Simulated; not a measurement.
# C2H6BCl: molecular dynamics (part 1 of 3)

C2H6BCl, computed with RKS PBE-D4/6-31G*.

It belongs to a series of runs on one base structure; here: dynamics from the start. Figures and captions count atoms from 1; the log counts them from 0 in places.

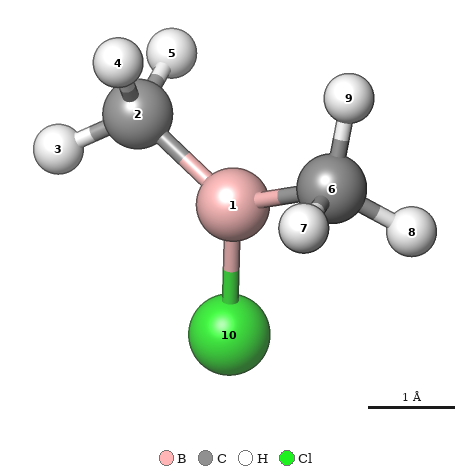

**Figure 1.** The starting structure (ball-and-stick view, seen at a tilt; atoms are numbered from 1 in the order of the input).

### The input
```yaml
crystal:
  periodic: [false, false, false]
  atoms:
    - { symbol: B, position_ang: [0.032682, 0.008317, 0.020398] }
    - { symbol: C, position_ang: [-0.028871, -0.01787, 1.588212] }
    - { symbol: H, position_ang: [-0.966256, -0.422935, 2.000763] }
    - { symbol: H, position_ang: [0.832432, -0.547961, 2.031391] }
    - { symbol: H, position_ang: [0.048331, 1.032303, 1.939074] }
    - { symbol: C, position_ang: [1.36599, 0.010344, -0.808486] }
    - { symbol: H, position_ang: [1.602467, -1.0434, -1.063441] }
    - { symbol: H, position_ang: [1.293365, 0.550543, -1.766377] }
    - { symbol: H, position_ang: [2.226262, 0.391505, -0.231809] }
    - { symbol: Cl, position_ang: [-1.5121, 0.039054, -0.884025] }
basis:
  gaussian: { orbitals: "6-31G*" }
hamiltonian:
  xc: pbe
  dispersion: d4
md:
  timestep: 1.0
  n_steps: 150
  ensemble: nve_milne
  temperature: 200.0
  initial_velocities: maxwell_boltzmann
  seed: 549520
```

Hardware: 1 thread of Intel Xeon (Granite Rapids), 32 GiB of memory available, shared host.

Run as:
```bash
dft run input.yaml --threads 1 --pin off --max-ram 2048MiB --backend cpu --events-out ev --progress --plain --runs-dir out
```

### The program's output
```
Engine: dft, x86_64-unknown-linux-gnu
Functional definition: PBE
  parameter kappa = 0.804
  parameter beta = 0.06672455060314922
  exchange = pbe_x(kappa = kappa, mu = beta*pi^2/3)
  correlation = pbe_c(beta = beta)
970 factors; their error is unknown
mean field evaluation 1: about -15353.2646 eV, gradient 6.3e1 eV
mean field evaluation 2: about -15343.7716 eV, gradient 8.2e1 eV
mean field evaluation 4: about -15362.4487 eV, gradient 4.7e0 eV
mean field evaluation 8: about -15362.5115 eV, gradient 2.7e-2 eV
mean field evaluation 16: about -15362.4520 eV, gradient 8.7e-5 eV
mean field -15362.45195265 eV, -564.5596962159 hartree, gradient 9.4e-6 eV, S^2 0.000000; 0 other end points of the search recorded, 0 dependent functions left out
the calculation of the forces begins
reference -15362.45197519 eV, -564.5596970441 hartree; 20, 20 occupied and 56, 56 virtual orbitals, 970 factors
md step     0: t =     0.00 fs  T =   200.0 K  F+E_penalty+E_count = -15362.62718071 eV  E_kin = 0.206816 eV  conserved = -15362.42036471 eV  (27 SCF iters)
these checks for a lower state are left out or cut short: starts, cluster_reference, orbital_swaps, neighbouring_geometries, increment
970 factors; their error is unknown
mean field -15362.43620870 eV, -564.5591176363 hartree, gradient 9.7e-6 eV, S^2 0.000000; 0 other end points of the search recorded, 0 dependent functions left out
the calculation of the forces begins
reference -15362.43623128 eV, -564.5591184663 hartree; 20, 20 occupied and 56, 56 virtual orbitals, 970 factors
md step     1: t =     1.00 fs  T =   185.5 K  F+E_penalty+E_count = -15362.61124364 eV  E_kin = 0.191819 eV  conserved = -15362.41942427 eV  (29 SCF iters, 3 dispersion substeps)
[... from here on the SCF iterations and repeated set-up lines of each step are left out, up to the last step ...]
md step     2: t =     2.00 fs  T =   153.3 K  F+E_penalty+E_count = -15362.57878284 eV  E_kin = 0.158548 eV  conserved = -15362.42023480 eV  (29 SCF iters, 3 dispersion substeps)
md step     3: t =     3.00 fs  T =   127.2 K  F+E_penalty+E_count = -15362.55191075 eV  E_kin = 0.131539 eV  conserved = -15362.42037165 eV  (29 SCF iters, 3 dispersion substeps)
md step     4: t =     4.00 fs  T =   116.8 K  F+E_penalty+E_count = -15362.54111855 eV  E_kin = 0.120793 eV  conserved = -15362.42032541 eV  (29 SCF iters, 3 dispersion substeps)
md step     5: t =     5.00 fs  T =   114.3 K  F+E_penalty+E_count = -15362.53847842 eV  E_kin = 0.118169 eV  conserved = -15362.42030947 eV  (29 SCF iters, 3 dispersion substeps)
md step     6: t =     6.00 fs  T =   103.8 K  F+E_penalty+E_count = -15362.52754753 eV  E_kin = 0.107334 eV  conserved = -15362.42021377 eV  (29 SCF iters, 3 dispersion substeps)
md step     7: t =     7.00 fs  T =    80.7 K  F+E_penalty+E_count = -15362.50390400 eV  E_kin = 0.083475 eV  conserved = -15362.42042890 eV  (28 SCF iters, 3 dispersion substeps)
md step     8: t =     8.00 fs  T =    62.8 K  F+E_penalty+E_count = -15362.48544766 eV  E_kin = 0.064959 eV  conserved = -15362.42048870 eV  (29 SCF iters, 3 dispersion substeps)
md step     9: t =     9.00 fs  T =    69.7 K  F+E_penalty+E_count = -15362.49254774 eV  E_kin = 0.072104 eV  conserved = -15362.42044330 eV  (29 SCF iters, 3 dispersion substeps)
md step    10: t =    10.00 fs  T =    96.0 K  F+E_penalty+E_count = -15362.51962882 eV  E_kin = 0.099244 eV  conserved = -15362.42038498 eV  (29 SCF iters, 3 dispersion substeps)
md step    11: t =    11.00 fs  T =   116.2 K  F+E_penalty+E_count = -15362.54048026 eV  E_kin = 0.120187 eV  conserved = -15362.42029365 eV  (29 SCF iters, 3 dispersion substeps)
md step    12: t =    12.00 fs  T =   116.1 K  F+E_penalty+E_count = -15362.54038634 eV  E_kin = 0.120087 eV  conserved = -15362.42029958 eV  (29 SCF iters, 3 dispersion substeps)
md step    13: t =    13.00 fs  T =   104.9 K  F+E_penalty+E_count = -15362.52876213 eV  E_kin = 0.108505 eV  conserved = -15362.42025738 eV  (29 SCF iters, 3 dispersion substeps)
md step    14: t =    14.00 fs  T =   100.6 K  F+E_penalty+E_count = -15362.52430540 eV  E_kin = 0.104002 eV  conserved = -15362.42030305 eV  (28 SCF iters, 3 dispersion substeps)
md step    15: t =    15.00 fs  T =   111.1 K  F+E_penalty+E_count = -15362.53517295 eV  E_kin = 0.114904 eV  conserved = -15362.42026858 eV  (29 SCF iters, 3 dispersion substeps)
md step    16: t =    16.00 fs  T =   127.2 K  F+E_penalty+E_count = -15362.55192032 eV  E_kin = 0.131586 eV  conserved = -15362.42033453 eV  (29 SCF iters, 3 dispersion substeps)
md step    17: t =    17.00 fs  T =   132.4 K  F+E_penalty+E_count = -15362.55719357 eV  E_kin = 0.136894 eV  conserved = -15362.42029935 eV  (29 SCF iters, 3 dispersion substeps)
md step    18: t =    18.00 fs  T =   120.4 K  F+E_penalty+E_count = -15362.54479594 eV  E_kin = 0.124480 eV  conserved = -15362.42031596 eV  (27 SCF iters, 3 dispersion substeps)
md step    19: t =    19.00 fs  T =   106.5 K  F+E_penalty+E_count = -15362.53058439 eV  E_kin = 0.110119 eV  conserved = -15362.42046586 eV  (29 SCF iters, 3 dispersion substeps)
md step    20: t =    20.00 fs  T =   110.6 K  F+E_penalty+E_count = -15362.53480650 eV  E_kin = 0.114361 eV  conserved = -15362.42044590 eV  (29 SCF iters, 3 dispersion substeps)
md step    21: t =    21.00 fs  T =   129.2 K  F+E_penalty+E_count = -15362.55401661 eV  E_kin = 0.133556 eV  conserved = -15362.42046031 eV  (29 SCF iters, 3 dispersion substeps)
md step    22: t =    22.00 fs  T =   139.3 K  F+E_penalty+E_count = -15362.56427091 eV  E_kin = 0.144022 eV  conserved = -15362.42024929 eV  (29 SCF iters, 3 dispersion substeps)
md step    23: t =    23.00 fs  T =   126.8 K  F+E_penalty+E_count = -15362.55142281 eV  E_kin = 0.131165 eV  conserved = -15362.42025756 eV  (29 SCF iters, 3 dispersion substeps)
md step    24: t =    24.00 fs  T =   102.1 K  F+E_penalty+E_count = -15362.52596044 eV  E_kin = 0.105601 eV  conserved = -15362.42035969 eV  (29 SCF iters, 3 dispersion substeps)
md step    25: t =    25.00 fs  T =    85.6 K  F+E_penalty+E_count = -15362.50877373 eV  E_kin = 0.088477 eV  conserved = -15362.42029659 eV  (29 SCF iters, 3 dispersion substeps)
md step    26: t =    26.00 fs  T =    87.4 K  F+E_penalty+E_count = -15362.51071161 eV  E_kin = 0.090419 eV  conserved = -15362.42029239 eV  (28 SCF iters, 3 dispersion substeps)
md step    27: t =    27.00 fs  T =   100.0 K  F+E_penalty+E_count = -15362.52364104 eV  E_kin = 0.103375 eV  conserved = -15362.42026641 eV  (28 SCF iters, 3 dispersion substeps)
md step    28: t =    28.00 fs  T =   105.1 K  F+E_penalty+E_count = -15362.52910353 eV  E_kin = 0.108733 eV  conserved = -15362.42037090 eV  (29 SCF iters, 3 dispersion substeps)
md step    29: t =    29.00 fs  T =    94.8 K  F+E_penalty+E_count = -15362.51844304 eV  E_kin = 0.098076 eV  conserved = -15362.42036656 eV  (29 SCF iters, 3 dispersion substeps)
md step    30: t =    30.00 fs  T =    82.8 K  F+E_penalty+E_count = -15362.50605610 eV  E_kin = 0.085624 eV  conserved = -15362.42043161 eV  (29 SCF iters, 3 dispersion substeps)
md step    31: t =    31.00 fs  T =    90.5 K  F+E_penalty+E_count = -15362.51401437 eV  E_kin = 0.093549 eV  conserved = -15362.42046573 eV  (29 SCF iters, 3 dispersion substeps)
md step    32: t =    32.00 fs  T =   115.9 K  F+E_penalty+E_count = -15362.54034407 eV  E_kin = 0.119868 eV  conserved = -15362.42047603 eV  (29 SCF iters, 3 dispersion substeps)
md step    33: t =    33.00 fs  T =   134.5 K  F+E_penalty+E_count = -15362.55947822 eV  E_kin = 0.139104 eV  conserved = -15362.42037440 eV  (29 SCF iters, 3 dispersion substeps)
md step    34: t =    34.00 fs  T =   129.9 K  F+E_penalty+E_count = -15362.55451261 eV  E_kin = 0.134346 eV  conserved = -15362.42016656 eV  (29 SCF iters, 3 dispersion substeps)
md step    35: t =    35.00 fs  T =   110.7 K  F+E_penalty+E_count = -15362.53480586 eV  E_kin = 0.114477 eV  conserved = -15362.42032866 eV  (29 SCF iters, 3 dispersion substeps)
md step    36: t =    36.00 fs  T =    97.7 K  F+E_penalty+E_count = -15362.52139300 eV  E_kin = 0.101045 eV  conserved = -15362.42034753 eV  (29 SCF iters, 3 dispersion substeps)
md step    37: t =    37.00 fs  T =   101.4 K  F+E_penalty+E_count = -15362.52517760 eV  E_kin = 0.104820 eV  conserved = -15362.42035797 eV  (27 SCF iters, 3 dispersion substeps)
md step    38: t =    38.00 fs  T =   114.7 K  F+E_penalty+E_count = -15362.53880706 eV  E_kin = 0.118586 eV  conserved = -15362.42022133 eV  (29 SCF iters, 3 dispersion substeps)
md step    39: t =    39.00 fs  T =   120.6 K  F+E_penalty+E_count = -15362.54499628 eV  E_kin = 0.124709 eV  conserved = -15362.42028760 eV  (29 SCF iters, 3 dispersion substeps)
md step    40: t =    40.00 fs  T =   111.8 K  F+E_penalty+E_count = -15362.53610813 eV  E_kin = 0.115635 eV  conserved = -15362.42047330 eV  (29 SCF iters, 3 dispersion substeps)
md step    41: t =    41.00 fs  T =   102.1 K  F+E_penalty+E_count = -15362.52596766 eV  E_kin = 0.105554 eV  conserved = -15362.42041353 eV  (29 SCF iters, 3 dispersion substeps)
md step    42: t =    42.00 fs  T =   111.0 K  F+E_penalty+E_count = -15362.53524259 eV  E_kin = 0.114793 eV  conserved = -15362.42045002 eV  (29 SCF iters, 3 dispersion substeps)
md step    43: t =    43.00 fs  T =   136.7 K  F+E_penalty+E_count = -15362.56172501 eV  E_kin = 0.141350 eV  conserved = -15362.42037476 eV  (29 SCF iters, 3 dispersion substeps)
md step    44: t =    44.00 fs  T =   154.5 K  F+E_penalty+E_count = -15362.58015200 eV  E_kin = 0.159715 eV  conserved = -15362.42043731 eV  (29 SCF iters, 3 dispersion substeps)
md step    45: t =    45.00 fs  T =   147.9 K  F+E_penalty+E_count = -15362.57318652 eV  E_kin = 0.152936 eV  conserved = -15362.42025064 eV  (29 SCF iters, 3 dispersion substeps)
md step    46: t =    46.00 fs  T =   124.1 K  F+E_penalty+E_count = -15362.54853479 eV  E_kin = 0.128306 eV  conserved = -15362.42022915 eV  (29 SCF iters, 3 dispersion substeps)
md step    47: t =    47.00 fs  T =   102.7 K  F+E_penalty+E_count = -15362.52649271 eV  E_kin = 0.106150 eV  conserved = -15362.42034274 eV  (29 SCF iters, 3 dispersion substeps)
md step    48: t =    48.00 fs  T =    94.8 K  F+E_penalty+E_count = -15362.51834598 eV  E_kin = 0.097980 eV  conserved = -15362.42036614 eV  (29 SCF iters, 3 dispersion substeps)
md step    49: t =    49.00 fs  T =    94.9 K  F+E_penalty+E_count = -15362.51840251 eV  E_kin = 0.098084 eV  conserved = -15362.42031899 eV  (29 SCF iters, 3 dispersion substeps)
md step    50: t =    50.00 fs  T =    88.4 K  F+E_penalty+E_count = -15362.51160994 eV  E_kin = 0.091424 eV  conserved = -15362.42018580 eV  (29 SCF iters, 3 dispersion substeps)
md step    51: t =    51.00 fs  T =    68.8 K  F+E_penalty+E_count = -15362.49154447 eV  E_kin = 0.071116 eV  conserved = -15362.42042847 eV  (29 SCF iters, 3 dispersion substeps)
md step    52: t =    52.00 fs  T =    50.5 K  F+E_penalty+E_count = -15362.47270190 eV  E_kin = 0.052218 eV  conserved = -15362.42048437 eV  (29 SCF iters, 3 dispersion substeps)
md step    53: t =    53.00 fs  T =    55.2 K  F+E_penalty+E_count = -15362.47756043 eV  E_kin = 0.057105 eV  conserved = -15362.42045551 eV  (29 SCF iters, 3 dispersion substeps)
md step    54: t =    54.00 fs  T =    84.5 K  F+E_penalty+E_count = -15362.50773422 eV  E_kin = 0.087370 eV  conserved = -15362.42036444 eV  (29 SCF iters, 3 dispersion substeps)
md step    55: t =    55.00 fs  T =   115.3 K  F+E_penalty+E_count = -15362.53954712 eV  E_kin = 0.119186 eV  conserved = -15362.42036064 eV  (29 SCF iters, 3 dispersion substeps)
md step    56: t =    56.00 fs  T =   128.7 K  F+E_penalty+E_count = -15362.55343283 eV  E_kin = 0.133065 eV  conserved = -15362.42036819 eV  (28 SCF iters, 3 dispersion substeps)
md step    57: t =    57.00 fs  T =   128.5 K  F+E_penalty+E_count = -15362.55309009 eV  E_kin = 0.132856 eV  conserved = -15362.42023385 eV  (29 SCF iters, 3 dispersion substeps)
md step    58: t =    58.00 fs  T =   130.1 K  F+E_penalty+E_count = -15362.55485831 eV  E_kin = 0.134534 eV  conserved = -15362.42032406 eV  (29 SCF iters, 3 dispersion substeps)
md step    59: t =    59.00 fs  T =   141.8 K  F+E_penalty+E_count = -15362.56692513 eV  E_kin = 0.146614 eV  conserved = -15362.42031134 eV  (29 SCF iters, 3 dispersion substeps)
md step    60: t =    60.00 fs  T =   155.7 K  F+E_penalty+E_count = -15362.58134649 eV  E_kin = 0.160980 eV  conserved = -15362.42036698 eV  (29 SCF iters, 3 dispersion substeps)
md step    61: t =    61.00 fs  T =   156.4 K  F+E_penalty+E_count = -15362.58202388 eV  E_kin = 0.161758 eV  conserved = -15362.42026605 eV  (28 SCF iters, 3 dispersion substeps)
md step    62: t =    62.00 fs  T =   136.0 K  F+E_penalty+E_count = -15362.56096641 eV  E_kin = 0.140662 eV  conserved = -15362.42030401 eV  (29 SCF iters, 3 dispersion substeps)
md step    63: t =    63.00 fs  T =   106.8 K  F+E_penalty+E_count = -15362.53091431 eV  E_kin = 0.110431 eV  conserved = -15362.42048359 eV  (29 SCF iters, 3 dispersion substeps)
md step    64: t =    64.00 fs  T =    91.1 K  F+E_penalty+E_count = -15362.51469165 eV  E_kin = 0.094233 eV  conserved = -15362.42045903 eV  (29 SCF iters, 3 dispersion substeps)
md step    65: t =    65.00 fs  T =    94.1 K  F+E_penalty+E_count = -15362.51779780 eV  E_kin = 0.097345 eV  conserved = -15362.42045245 eV  (29 SCF iters, 3 dispersion substeps)
md step    66: t =    66.00 fs  T =    98.1 K  F+E_penalty+E_count = -15362.52175130 eV  E_kin = 0.101458 eV  conserved = -15362.42029302 eV  (29 SCF iters, 3 dispersion substeps)
md step    67: t =    67.00 fs  T =    87.0 K  F+E_penalty+E_count = -15362.51032831 eV  E_kin = 0.089998 eV  conserved = -15362.42033006 eV  (29 SCF iters, 3 dispersion substeps)
md step    68: t =    68.00 fs  T =    67.0 K  F+E_penalty+E_count = -15362.48963048 eV  E_kin = 0.069280 eV  conserved = -15362.42035023 eV  (29 SCF iters, 3 dispersion substeps)
md step    69: t =    69.00 fs  T =    55.3 K  F+E_penalty+E_count = -15362.47754564 eV  E_kin = 0.057209 eV  conserved = -15362.42033674 eV  (29 SCF iters, 3 dispersion substeps)
md step    70: t =    70.00 fs  T =    60.8 K  F+E_penalty+E_count = -15362.48314518 eV  E_kin = 0.062854 eV  conserved = -15362.42029073 eV  (29 SCF iters, 3 dispersion substeps)
md step    71: t =    71.00 fs  T =    75.7 K  F+E_penalty+E_count = -15362.49860625 eV  E_kin = 0.078313 eV  conserved = -15362.42029311 eV  (29 SCF iters, 3 dispersion substeps)
md step    72: t =    72.00 fs  T =    84.7 K  F+E_penalty+E_count = -15362.50793844 eV  E_kin = 0.087552 eV  conserved = -15362.42038637 eV  (29 SCF iters, 3 dispersion substeps)
md step    73: t =    73.00 fs  T =    79.9 K  F+E_penalty+E_count = -15362.50289805 eV  E_kin = 0.082585 eV  conserved = -15362.42031283 eV  (29 SCF iters, 3 dispersion substeps)
md step    74: t =    74.00 fs  T =    71.3 K  F+E_penalty+E_count = -15362.49410949 eV  E_kin = 0.073703 eV  conserved = -15362.42040673 eV  (29 SCF iters, 3 dispersion substeps)
md step    75: t =    75.00 fs  T =    77.9 K  F+E_penalty+E_count = -15362.50103098 eV  E_kin = 0.080579 eV  conserved = -15362.42045192 eV  (29 SCF iters, 3 dispersion substeps)
md step    76: t =    76.00 fs  T =   102.0 K  F+E_penalty+E_count = -15362.52600003 eV  E_kin = 0.105517 eV  conserved = -15362.42048296 eV  (28 SCF iters, 3 dispersion substeps)
md step    77: t =    77.00 fs  T =   125.0 K  F+E_penalty+E_count = -15362.54964521 eV  E_kin = 0.129284 eV  conserved = -15362.42036138 eV  (29 SCF iters, 3 dispersion substeps)
md step    78: t =    78.00 fs  T =   131.1 K  F+E_penalty+E_count = -15362.55580633 eV  E_kin = 0.135583 eV  conserved = -15362.42022358 eV  (29 SCF iters, 3 dispersion substeps)
md step    79: t =    79.00 fs  T =   124.8 K  F+E_penalty+E_count = -15362.54940928 eV  E_kin = 0.129037 eV  conserved = -15362.42037214 eV  (29 SCF iters, 3 dispersion substeps)
md step    80: t =    80.00 fs  T =   120.7 K  F+E_penalty+E_count = -15362.54514133 eV  E_kin = 0.124789 eV  conserved = -15362.42035277 eV  (29 SCF iters, 3 dispersion substeps)
md step    81: t =    81.00 fs  T =   124.8 K  F+E_penalty+E_count = -15362.54937346 eV  E_kin = 0.129033 eV  conserved = -15362.42034053 eV  (29 SCF iters, 3 dispersion substeps)
md step    82: t =    82.00 fs  T =   131.2 K  F+E_penalty+E_count = -15362.55585944 eV  E_kin = 0.135620 eV  conserved = -15362.42023963 eV  (29 SCF iters, 3 dispersion substeps)
md step    83: t =    83.00 fs  T =   128.6 K  F+E_penalty+E_count = -15362.55326458 eV  E_kin = 0.132961 eV  conserved = -15362.42030405 eV  (29 SCF iters, 3 dispersion substeps)
md step    84: t =    84.00 fs  T =   112.5 K  F+E_penalty+E_count = -15362.53676277 eV  E_kin = 0.116359 eV  conserved = -15362.42040396 eV  (29 SCF iters, 3 dispersion substeps)
md step    85: t =    85.00 fs  T =    92.3 K  F+E_penalty+E_count = -15362.51581745 eV  E_kin = 0.095449 eV  conserved = -15362.42036800 eV  (29 SCF iters, 3 dispersion substeps)
```

The PBE-D4/6-31G* dynamics run behind this (10 atoms in its input) took 3.1 min of wall time on one thread of Intel Xeon 6975P-C (Granite Rapids). The machine was shared with other jobs. The program was a development build.
